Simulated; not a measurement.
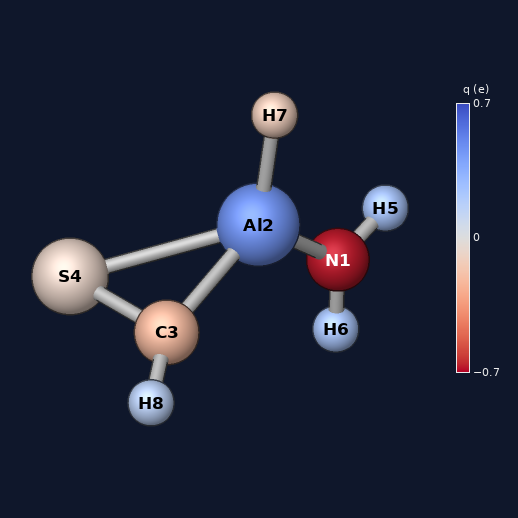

Atoms are coloured by their Mulliken charges. Computed geometry: PBE0-D4/def2-TZVP optimisation. No frequency run is at hand to confirm it as a minimum. Method: RKS PBE0-D4/def2-TZVP.

Give the Mulliken charges atom by atom.

```json
{"atom": "N1", "value (e)": "−0.67"}
{"atom": "Al2", "value (e)": "0.45"}
{"atom": "C3", "value (e)": "−0.21"}
{"atom": "S4", "value (e)": "−0.07"}
{"atom": "H5", "value (e)": "0.23"}
{"atom": "H6", "value (e)": "0.23"}
{"atom": "H7", "value (e)": "−0.12"}
{"atom": "H8", "value (e)": "0.16"}
```

Mulliken values depend strongly on the basis set and can even reverse the polarity of a bond.

The PBE0-D4/def2-TZVP relaxation behind this (8 atoms in its input) took 2.4 min on 2 threads of Arm Neoverse V2. The host was shared, so the time is rough. The program was a development build.
